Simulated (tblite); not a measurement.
## Run report: C3H10B4, relaxed scan

- system: C3H10B4 (nido-2,3-C2B4H8 (Me for H, site c on C))
- method: GFN2-xTB relaxed scan under a harmonic restraint, gas phase (tblite 0.8.0)

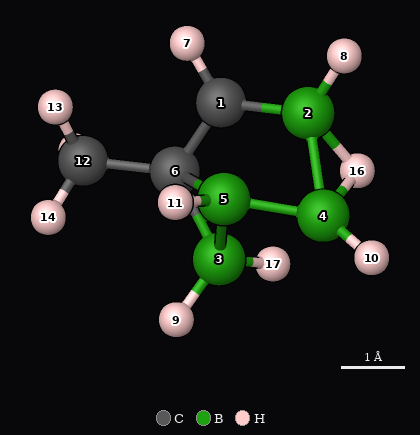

Figure 1. The structure (ball-and-stick view, seen at a tilt; atoms are numbered from 1 in the order of the input). Bond lengths as drawn: B–B 1.60 to 1.84 Å, B–C 1.53 to 1.76 Å, B–H 1.16 to 1.32 Å, C–C 1.40 to 1.50 Å and C–H 1.09 Å.

### Input
```
{"job": {"xc": "GFN2-xTB", "basis": "xTB", "coordinate": [["d", [16, 3], 1], ["d", [16, 4], -1]], "kind": "drive"}, "charge": 0, "multiplicity": 1}
C     -1.000566    -0.615756     0.228321
B     -1.374059     0.487242     1.226626
B      0.694353     0.958390    -0.827353
B     -0.099857     1.621178     1.349236
B      0.531348     0.234475     0.851981
C      0.036331    -0.453134    -0.693326
H     -1.380738    -1.626411     0.366682
H     -2.184762     0.315701     2.057599
H      1.821271     1.009125    -1.177963
H      0.207987     2.561352     1.963528
H      1.323970    -0.442361     1.393703
C      0.575742    -1.655176    -1.412518
H      0.365524    -2.588110    -0.887176
H      1.649090    -1.562912    -1.563946
H      0.109311    -1.708116    -2.397567
H     -1.299214     1.724028     0.797281
H     -0.007253     1.767852    -1.286691
```

The first line tells a small driver script what to run in tblite; the rest is the geometry in Å.

Machine: 1 CPU thread, shared host.

Command:
```bash
OMP_NUM_THREADS=1 python <driver script> task.json out
```

### What the program printed
```
point  coordinate     E/eV
  0      0.049     -445.63203
  1      0.185     -445.49717
  2      0.320     -445.35142
  3      0.456     -445.19321
  4      0.589     -445.02138
  5      0.722     -444.83228
  6      0.854     -444.62368
  7      0.985     -444.39505
```

### Results in brief

| quantity | value |
| --- | --- |
| outcome | converged |
| wall time | 0.86 s |
| peak memory | 0.18 GiB |

Hardware used: one thread of Arm Neoverse V2. The machine was shared with other jobs.
